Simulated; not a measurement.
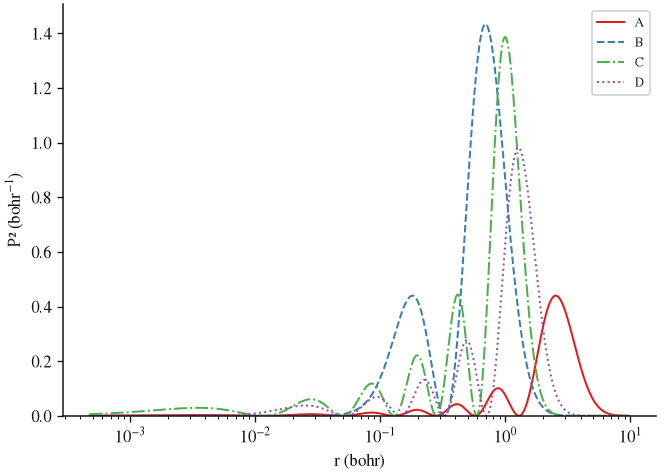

System: a free Sg atom, configuration [Rn] 5f14 6d4 7s2 (6d3/2: 4). Level of theory: Dirac Kohn-Sham, Slater X-alpha with alpha = 0.766, spin-unpolarised, spherical densities, finite nucleus. Computed with the in-house radial solver.

The plot shows the radial probability densities P² (large components) of 6p3/2, 6s, 7s and 5f5/2.

### Which curve belongs to which orbital?

A is 7s; B is 5f5/2; C is 6s; D is 6p3/2. 5f5/2: outer maximum at 0.694 bohr, ⟨r⟩ = 0.847 bohr, 1 node, eigenvalue −31.5 eV; 6s: outer maximum at 0.998 bohr, ⟨r⟩ = 1.08 bohr, 5 nodes, eigenvalue −89.8 eV; 6p3/2: outer maximum at 1.27 bohr, ⟨r⟩ = 1.44 bohr, 4 nodes, eigenvalue −34.6 eV; 7s: outer maximum at 2.53 bohr, ⟨r⟩ = 3.01 bohr, 6 nodes, eigenvalue −6.36 eV.

Timing: the run behind this needed 0.22 s of wall time on one thread (processor not recorded).
